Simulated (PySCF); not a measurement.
**C₂H₅N₂Si (doublet): density, localisation and related maps**

```yaml
atoms:
  - { symbol: C, position_ang: [2.3620, -0.7357, -0.5082] }
  - { symbol: C, position_ang: [1.3156, -0.2991, -0.1174] }
  - { symbol: Si, position_ang: [-0.3125, 0.3830, 0.4829] }
  - { symbol: N, position_ang: [-0.6521, 1.7756, -0.3876] }
  - { symbol: N, position_ang: [-1.4657, -0.8657, 0.0775] }
  - { symbol: H, position_ang: [3.2811, -1.1275, -0.8399] }
  - { symbol: H, position_ang: [-0.2752, 0.3884, 1.9517] }
  - { symbol: H, position_ang: [-0.6923, 2.6982, 0.0124] }
  - { symbol: H, position_ang: [-2.3904, -0.5782, -0.1970] }
  - { symbol: H, position_ang: [-1.1617, -1.6344, -0.4971] }
```

Geometry: GFN2-xTB.

Method: UKS B3LYP, pcH-1 on C H N Si, non-relativistic, mean-field spin-orbit, GIAO in PySCF.

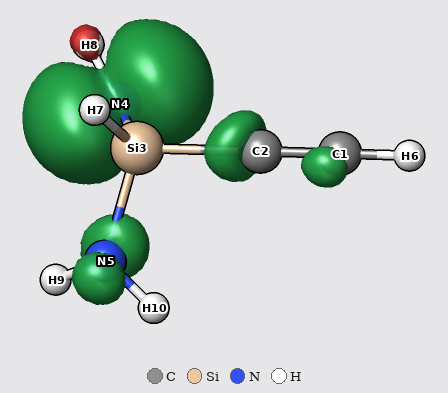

Figure 1. Isosurfaces of the spin density (α minus β) at +0.02 (green) and −0.02 e/Å³ (red), seen at a tilt.

### Describe the spin distribution.

The unpaired spin (1 electron) lies mostly on N4 (about 0.8) and Si3 (about 0.1), in electrons by Hirshfeld's partition.

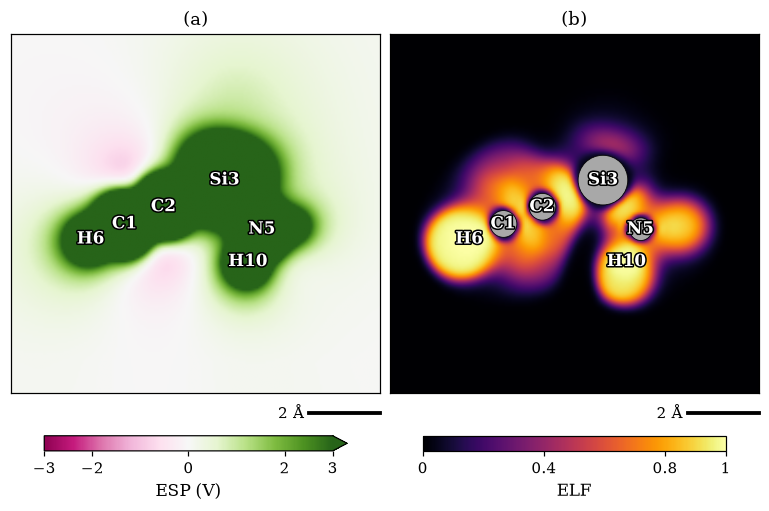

Figure 2. (a) molecular electrostatic potential; (b) ELF on the plane of atoms C2, Si3 and N5. Grey discs cover the atomic cores in the ELF map.

### What do the fields say about this system?

Atoms in the plane: C, Si, N and H.
C–C (1.20 Å): the ELF peaks at about 0.85 between the atoms (a multiple bond).
C–Si (1.86 Å): the ELF peaks at about 0.95 between the atoms (a covalent bond).
N–H (1.01 Å): the ELF climbs to about 1 towards the hydrogen, as it does in any bond to H; an ordinary covalent bond to hydrogen.
Si–N (1.75 Å): the ELF peaks at about 0.90 between the atoms; a polar covalent bond.
C–H (1.05 Å): the ELF climbs to about 1 towards the hydrogen (an ordinary covalent bond to hydrogen).
In this plane, outside the dense part of the molecule, the potential is most negative (−0.8 V) near C1.

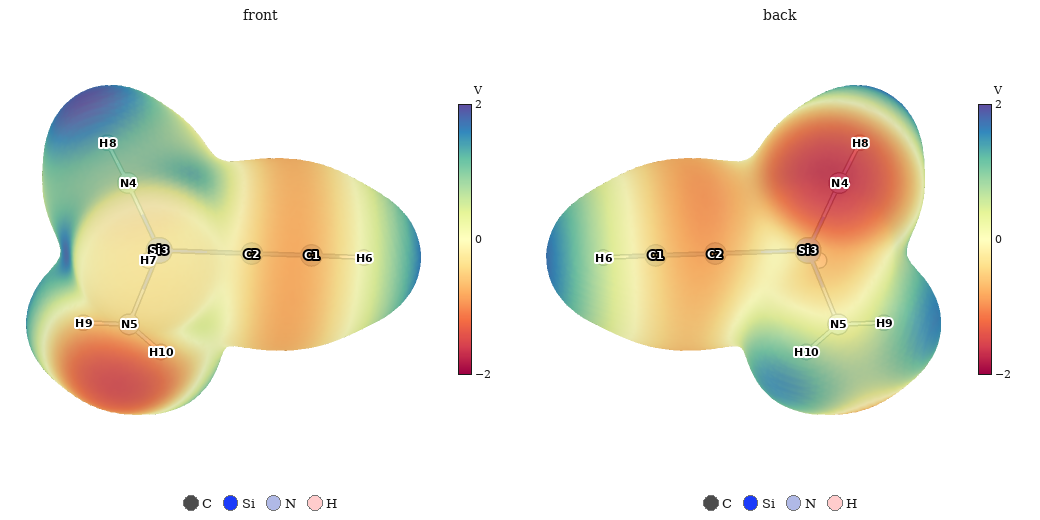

Figure 3. The molecular electrostatic potential painted on the density surface at 0.002 e/bohr³, seen from the front and from behind; the colour scale runs from red (negative) to blue (positive).

### Where is the surface potential most negative and most positive?

The most negative region (about −1.7 V, or −39 kcal/mol for a unit charge) lies over N4, the most positive (about +1.9 V, or +44 kcal/mol for a unit charge) over H8. N4 is a likely acceptor of a hydrogen bond.

The PySCF run behind this (10 atoms in its input) took 27 s of wall time on one thread of Arm Neoverse V2, with a peak memory of 0.55 GiB. The host was shared, so the time is rough.
